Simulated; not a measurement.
# Cl on Pt(111): the work function

The potential energy of an electron, averaged over planes parallel to the surface, for a clean slab of Pt(111) and one with Cl on its upper face (PBEsol). Zero is each slab's Fermi level.

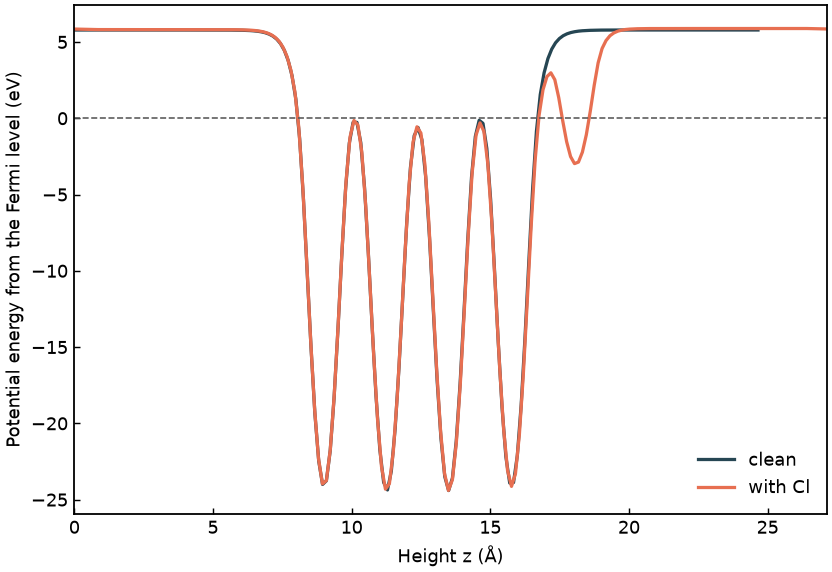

There is one Cl atom to 13.3 Å² of surface. Cl raises the work function of the covered face from 5.79 to 5.88 eV; the bare lower face of the same slab stays at 5.81 eV. A rise means that the layer carries a dipole with its negative end outwards, of 0.01 e Å for each adsorbate. The slopes at the cell's edges are the counter-step of the dipole correction.

Unless a measurement is named, the values are calculated.

What the underlying runs cost (PBEsol, cutoff 420 eV), all on 4 threads of Intel Xeon Platinum 8259CL at 2.50GHz (Skylake/Cascade Lake), shared host:

| run | formula | atoms | k-mesh | wall time |
| --- | --- | --- | --- | --- |
| relaxation of atoms | Pt | 4 | 12×12×1 | 17 s |
| relaxation of atoms and DOS | Pt8Cl | 18 | 6×6×1 | 7.7 min |
